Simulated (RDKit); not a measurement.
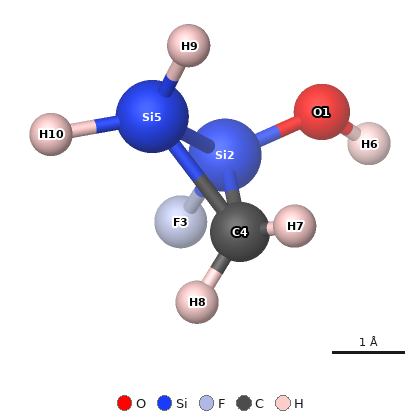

Fig. 1: The input geometry (ball-and-stick view, seen at a tilt; atoms are numbered from 1 in the order of the input). Bond lengths as drawn: C–H 0.93 to 1.15 Å, C–Si 1.95 to 2.04 Å, F–Si 1.70 Å, H–O 1.01 Å, H–Si 1.45 to 1.48 Å, O–Si 1.59 Å and Si–Si 2.24 Å.

## Single-point calculation of CH5FOSi2

- system: CH5FOSi2, SMILES O[Si]1(F)C[SiH2]1
- method: MMFF94 (RDKit 2026.09.1)

The atoms were displaced at random from an optimised geometry.

## The input (ff.py)
```python
# MMFF94 energy with RDKit
import json
import numpy as np
from rdkit import Chem
from rdkit.Chem import AllChem
from rdkit.Chem import rdDetermineBonds

molecule = Chem.MolFromXYZFile("mol.xyz")
rdDetermineBonds.DetermineBonds(molecule, charge=0)
print("perceived SMILES:", Chem.MolToSmiles(Chem.RemoveHs(molecule)))
symbols = [a.GetSymbol() for a in molecule.GetAtoms()]
start = molecule.GetConformer().GetPositions().copy()

props = AllChem.MMFFGetMoleculeProperties(molecule, mmffVariant="MMFF94")
props.SetMMFFDielectricConstant(80.0)
ff = AllChem.MMFFGetMoleculeForceField(molecule, props)
e = ff.CalcEnergy()
g = np.array(ff.CalcGrad()).reshape(-1, 3)
print(f"MMFF94 energy {e:.5f} kcal/mol, gradient norm {np.linalg.norm(g):.4f} kcal/mol/angstrom")
print("atom  type  charge   gradient")
for i, a in enumerate(symbols):
    print(f"{a:<2}{i + 1:<3} {props.GetMMFFAtomType(i):4d} {props.GetMMFFPartialCharge(i):8.4f}  " + " ".join(f"{c:9.4f}" for c in g[i]))
names = ["Bond", "Angle", "StretchBend", "Oop", "Torsion", "VdW", "Ele"]
terms = []
for name in names:
    for other in names:
        getattr(props, f"SetMMFF{other}Term")(other == name)
    terms.append(AllChem.MMFFGetMoleculeForceField(molecule, props).CalcEnergy())
    print(f"{name:<12} {terms[-1]:11.5f} kcal/mol")
json.dump(dict(symbols=symbols, start=start.tolist(), energy=e, gradient=g.tolist(), charges_other=[props.GetMMFFPartialCharge(i) for i in range(len(symbols))], atom_types=[str(props.GetMMFFAtomType(i)) for i in range(len(symbols))], energy_term_names=names, energy_terms=terms), open("results.json", "w"))
```

## File mol.xyz
```
10

O     -1.568962    -0.220997     1.538790
Si    -0.219244    -0.528611     0.762111
F     -0.025305    -2.203517     0.945853
C     -0.213893    -0.007116    -1.121217
Si     1.245345     0.944531    -0.062550
H     -2.397473    -0.796593     1.597991
H     -0.824265     0.610299    -1.440687
H      0.236438    -0.785403    -1.830507
H      1.088962     2.384973     0.029629
H      2.652324     0.694203    -0.428710
```

Hardware: 1 thread of Intel Xeon @ 2.50GHz (Skylake/Cascade Lake), 192 GiB of memory available, shared host.

Launched with:
```bash
python ff.py
```

## Log
```
perceived SMILES: O[Si@@]1(F)C[SiH2]1
MMFF94 energy 44.10226 kcal/mol, gradient norm 334.0643 kcal/mol/angstrom
atom  type  charge   gradient
O 1      6  -0.6974    68.9271  -19.1070  -26.5300
Si2     19   0.8974   -35.0099   65.6625   36.0067
F 3     11  -0.4110   -12.9866  -67.1878   25.3477
C 4     22  -0.5780  -162.0126  150.6057  -71.2890
Si5     19   0.5890    30.7309   35.2240    0.8940
H 6     21   0.4000   -36.8952  -16.0893    8.1964
H 7      5   0.1000   123.1954 -124.2505   54.0081
H 8      5   0.1000    12.1259  -26.9163  -29.9365
H 9      5  -0.2000    11.9386  -10.5963   -1.0122
H 10     5  -0.2000    -0.0136   12.6550    4.3150
Bond            25.79770 kcal/mol
Angle           16.32456 kcal/mol
StretchBend     -0.97386 kcal/mol
Oop              0.00000 kcal/mol
Torsion          3.43834 kcal/mol
VdW             -0.27346 kcal/mol
Ele             -0.21102 kcal/mol
```

## Key numbers

```json
{"quantity": "outcome", "value": "converged"}
{"quantity": "total energy", "value": "0.070281 hartree"}
{"quantity": "largest force", "value": "10.078 eV/Å"}
{"quantity": "peak memory", "value": "0.074 GiB"}
```

Settings chosen away from the usual ones: eps.

Run time: the RDKit run behind this (10 atoms in its input) needed 0.24 s of wall time on one thread of Intel Xeon Platinum 8259CL (Skylake/Cascade Lake). The machine was shared with other jobs, which can slow a run.
